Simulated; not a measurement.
C6H4F2 (SMILES Fc1ccccc1F)

Input

```
crystal:
  periodic: [false, false, false]
  atoms:
    - {symbol: F, position_ang: [0.536469, -1.279965, 2.292755]}
    - {symbol: C, position_ang: [0.287638, -0.629206, 1.157427]}
    - {symbol: C, position_ang: [0.965682, 0.533643, 0.855868]}
    - {symbol: C, position_ang: [0.689248, 1.194077, -0.332680]}
    - {symbol: C, position_ang: [-0.259482, 0.688211, -1.207492]}
    - {symbol: C, position_ang: [-0.939396, -0.481639, -0.900202]}
    - {symbol: C, position_ang: [-0.661605, -1.135064, 0.282490]}
    - {symbol: F, position_ang: [-1.301706, -2.259766, 0.598210]}
    - {symbol: H, position_ang: [1.701605, 0.904602, 1.558699]}
    - {symbol: H, position_ang: [1.219853, 2.107382, -0.571754]}
    - {symbol: H, position_ang: [-0.475536, 1.203052, -2.135438]}
    - {symbol: H, position_ang: [-1.685869, -0.900526, -1.563882]}
basis:
  gaussian: {orbitals: def2-TZVPP}
hamiltonian: {xc: pbe0, dispersion: d4}
output: {orbitals: {seedname: orbitals}}
```

Command:

```sh
dft run in.yaml --threads 2 --pin off --events-out ev --progress --plain --max-ram 22528MiB --backend cuda --devices 0, --max-vram 18GiB
```

Geometry: PBE0-D4/def2-TZVP.

Theory: RKS PBE0-D4/def2-TZVPP.

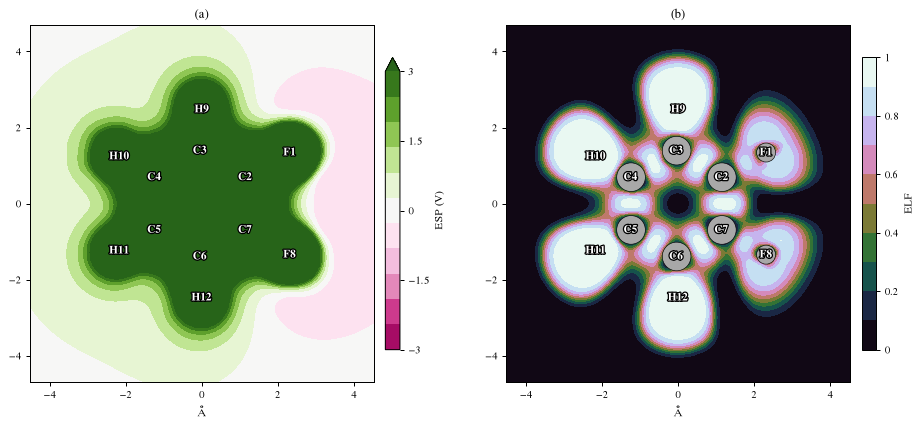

Figure 1. (a) molecular electrostatic potential; (b) ELF on the molecular plane. Grey discs cover the atomic cores in the ELF map.

Interpret the plot.

Answer.
- The section cuts through F, C and H sites.
- C–F (1.33 Å): the ELF peaks at about 0.80 between the atoms, as expected for a shared but strongly polarised pair.
- C–C (1.38 Å): the ELF peaks at about 0.95 between the atoms (localised, covalent bonding).
- C–H (1.08 Å): the ELF climbs to about 1 towards the hydrogen, as it does in any bond to H: a covalent bond by its length.
- The ELF also peaks beside F8 and F1, away from the bonds: lone-pair regions.
- In this plane, outside the dense part of the molecule, the potential is most negative (−0.8 V) near F1 and F8.

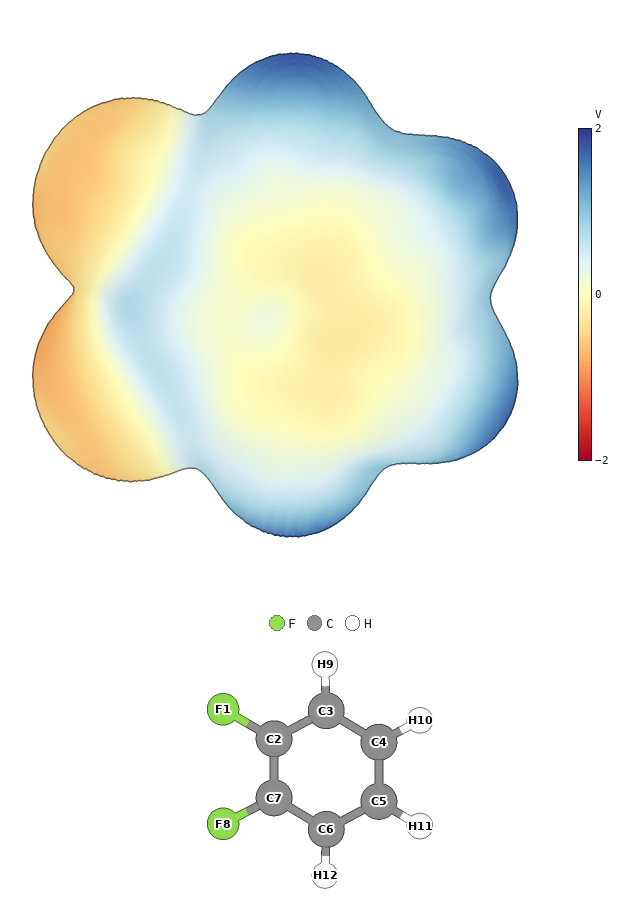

Figure 2. The electrostatic potential painted on the density surface at 0.004 e/bohr³, seen at a tilt; the colour scale runs from red (negative) to blue (positive). The bare structure is drawn below in the same view.

Which sites attract a positive test charge, and which a negative one?

Answer. A positive charge is drawn to the negative regions and a negative charge to the positive ones. The most negative region (about −0.8 V, or −18 kcal/mol for a unit charge) lies over F1 and F8, the most positive (about +1.7 V, or +39 kcal/mol for a unit charge) over H9, H10, H11 and H12.

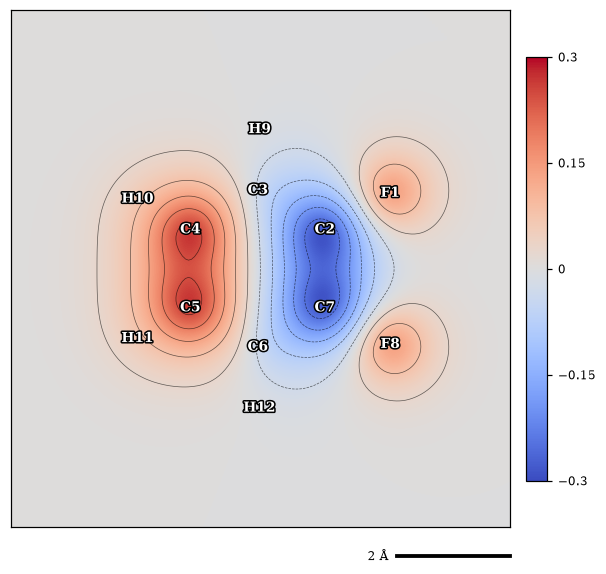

Figure 3. The HOMO on a plane 0.8 Å above the molecular plane (values in Å⁻³ᐟ²; the overall sign is arbitrary).

What is the character of this orbital?

Answer. It lies mainly on C2 (about 20 %), C7 (about 20 %), C5 (about 20 %), C4 (about 20 %), F8 (about 5 %) and F1 (about 5 %); it changes sign across the molecular plane (π type); π-bonding across C2–C7 and C4–C5; π-antibonding (a node) across F1–C2 and C7–F8. Its energy is −7.30 eV.

Run time: the PBE0-D4/def2-TZVPP single point behind this (12 atoms in its input) took 5.5 s of wall time on one NVIDIA H100 GPU, with 2 threads of AMD EPYC 7R13. The host and GPU were shared, so the time is rough. The program was a development build.
